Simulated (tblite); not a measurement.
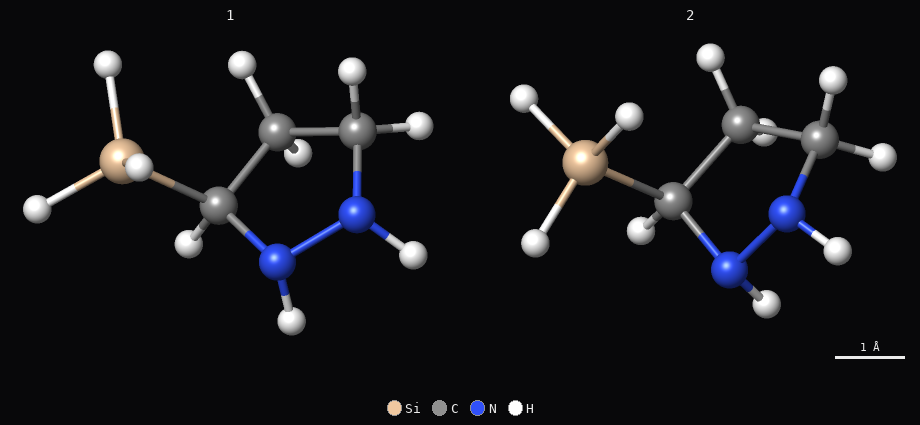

Two geometries of C$_{3}$H$_{10}$N$_{2}$Si, drawn at one scale. One is the start of a relaxation, the other its converged end. The picture is a ball-and-stick view, seen at a tilt.

Level of theory: GFN2-xTB geometry optimisation, gas phase (tblite 0.8.0). 

Question: Which one is relaxed?

Answer: Structure 2 is the relaxed one. After 125 geometry steps the energy has fallen by 0.552 eV. The atom that moves furthest after the best rigid fit is an H atom (1.15 Å). By element the largest moves are H 1.15 Å, N 0.46 Å, C 0.24 Å, Si 0.08 Å. Some distances before and after: C–Si 1.858 → 1.912 Å, C–C 1.500 → 1.546 Å, N–N 1.391 → 1.421 Å, H–N 1.045 → 1.015 Å. Bond angles that change, for instance: C–N–N 109.4° → 100.7°, C–C–N 108.1° → 103.3°, H–Si–H 105.7° → 110.6°. Among other motions, torsion angles change about C–Si by about 50°, N–N by about 40°, C–N by about 40°. Cost: 0.71 s on 1 thread of Arm Neoverse V1, with other jobs on the host.
